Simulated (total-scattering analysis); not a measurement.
# Who sits next to whom in liquid MgCl₂?

Liquid MgCl₂ at 1050 K, in a periodic box of 72 atoms; ab initio molecular dynamics, DFT, PBE-D3(BJ), plane waves, PAW, Langevin thermostat, no spin, fixed volume, run in the unnamed code. The density is 1.67 g/cm³. All curves are averages over 0.9 ps. Such a short run of a small cell gives bond lengths well, but not slow rearrangements or the number of rare bonds. How it was made: a classical melt of SiO2 with the elements renamed and the cell rescaled, then run at 1560 K with the same functional and set to 1050 K at once.

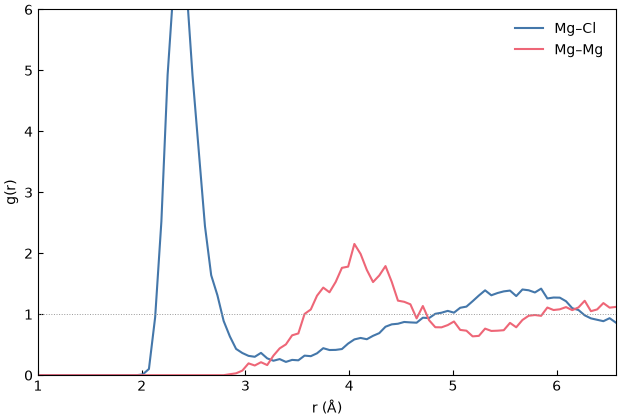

The first peak of Mg–Cl runs out of the frame, up to g = 6.7. The Mg–Cl curve has its first peak at 2.35 Å and its first minimum at 3.42 Å. Counting up to there gives 4.52 Cl atoms around each Mg. Seen from Cl there are 2.26 Mg: the same bonds, shared out over 2.00 times as many atoms. g(r) doesn't fall to zero there (it stays at 0.24), so the count depends somewhat on where the shell is taken to end. Cl–Cl is left out. Mg–Mg pairs mostly aren't bonded: their first peak is the distance between second neighbours. Where g is still large at the end of a shell, the count depends much on where that end is set.

```
pair a–b  first peak (Å)  end of the first shell (Å)  g there  b around a  a around b
   Mg–Cl            2.35                        3.42     0.24        4.52        2.26
   Mg–Mg            4.06                        5.20     0.69        5.26        5.26
```

Values given without a source come from calculations.

Cost of the run (unnamed code, dynamics stopped short of 534 steps, PBE-D3(BJ), MgCl2, 72 atoms, k-mesh 1×1×1, cutoff 330 eV): 67 min of wall time on 4 threads of Arm Neoverse V2, shared host.
